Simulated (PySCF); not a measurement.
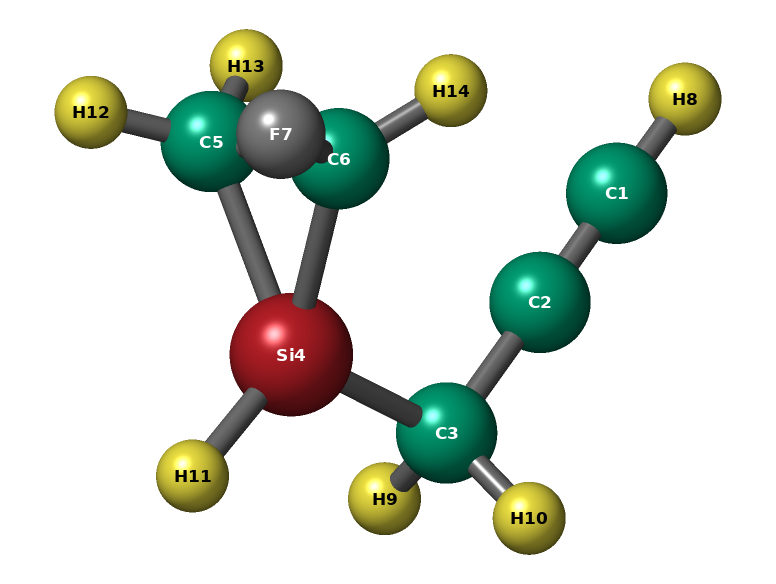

Every bond is drawn as one stick. The computed structure is the end point of a GFN2-xTB optimisation. No frequency run is at hand to confirm it as a minimum. Method: PBE0/pcSseg-1 (PySCF 2.14.0).

List the Mayer bond orders of C1–C2, C1–H8, C2–C3, C3–Si4, C3–H9, C3–H10, Si4–C5, Si4–C6, Si4–H11, C5–C6, C5–H12, C5–H13, C6–F7, C6–H14.

| bond | Mayer order | length (Å) |
| --- | --- | --- |
| C1–C2 | 2.55 | 1.197 |
| C1–H8 | 1.15 | 1.049 |
| C2–C3 | 1.11 | 1.444 |
| C3–Si4 | 0.86 | 1.905 |
| C3–H9 | 0.91 | 1.092 |
| C3–H10 | 0.91 | 1.092 |
| Si4–C5 | 0.96 | 1.886 |
| Si4–C6 | 0.94 | 1.896 |
| Si4–H11 | 0.94 | 1.452 |
| C5–C6 | 0.89 | 1.535 |
| C5–H12 | 0.94 | 1.081 |
| C5–H13 | 0.93 | 1.081 |
| C6–F7 | 0.88 | 1.376 |
| C6–H14 | 0.94 | 1.086 |

The geometry is semi-empirical. Around Si such bond lengths and angles can be off by a tenth of an ångström or more and by several degrees, and values that hang on the shape move with them.

The PBE0/pcSseg-1 NMR shielding run behind this (14 atoms in its input) took 21 s of wall time on one thread of Arm Neoverse V1, with a peak memory of 0.74 GiB. The host was shared with other jobs, which can slow a run.
